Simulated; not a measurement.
# The potential across 12 layers of LiBr(110)

A slab of 12 layers of LiBr(110) between vacuum on both sides (PBEsol, 8 × 6 k-points in the plane). The curve is the electrostatic potential energy of an electron, averaged over planes parallel to the surface; zero is the valence edge.

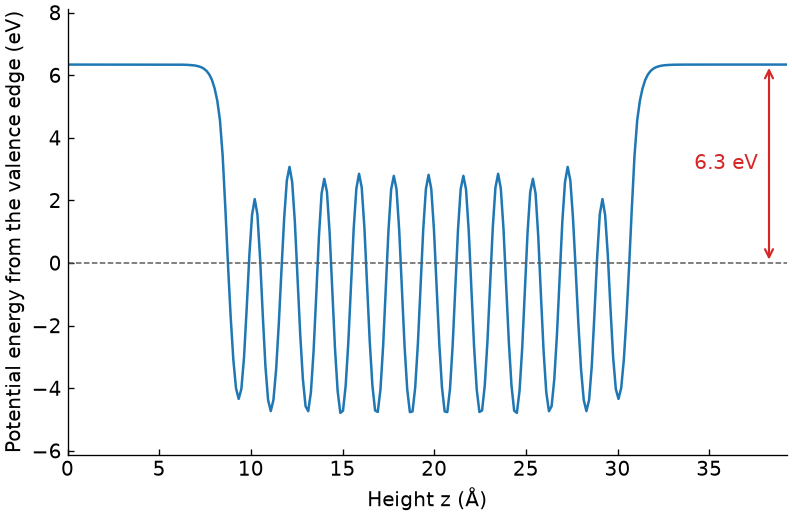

Away from the slab the potential is flat, and its height above the valence edge is the ionisation energy: 6.3 eV on both faces. Near the atoms the curve depends on how their cores are smoothed; only its flat parts count here. PBEsol puts the valence edge too high as a rule, so measured ionisation energies tend to be larger.

Values given without a source come from calculations.

Cost of the run (SCF and DOS, PBEsol, LiBr, 24 atoms, k-mesh 8×6×1, cutoff 420 eV): 70 s of wall time on 4 threads of Arm Neoverse V1, shared host.
